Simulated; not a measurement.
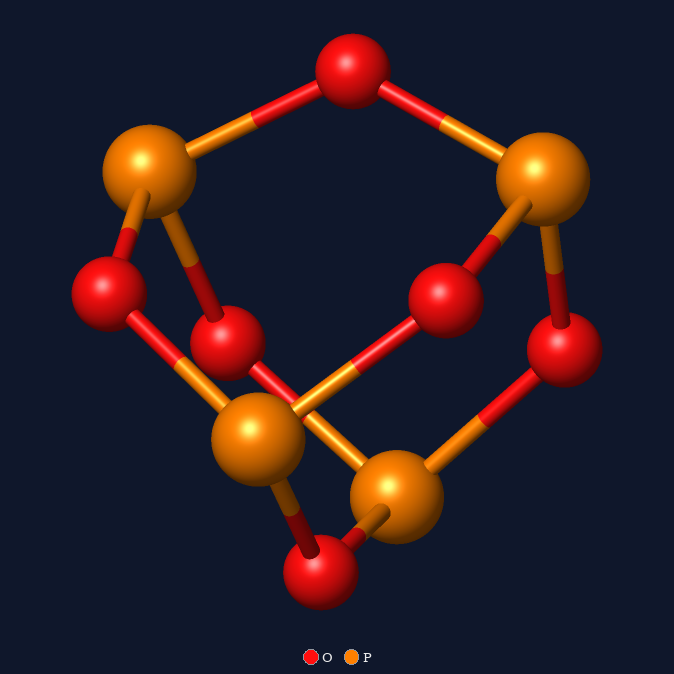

Figure made from data computed with an electronic-structure code.

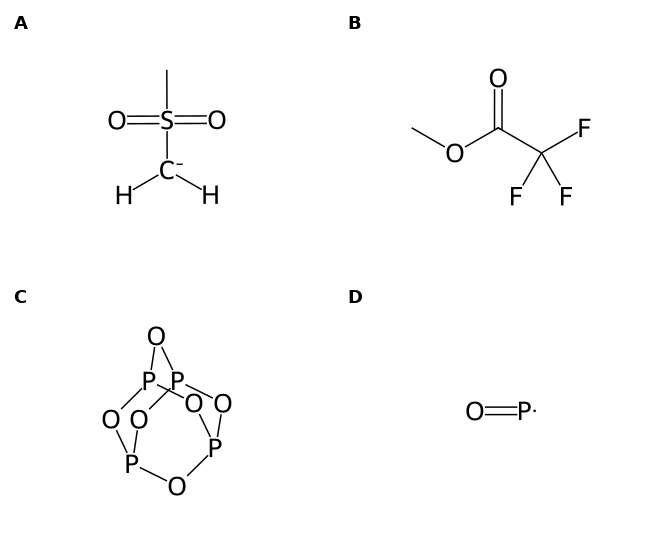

> Which structural formula matches the 3D model?

C, `O1P2OP3OP1OP(O2)O3`.

Timing: 4 timed runs behind this needed 7 to 26 s of wall time each, on 2 threads of AMD EPYC 7R13, plus one NVIDIA H100 GPU for 2 of the runs. Shared hosts and GPUs; development build.
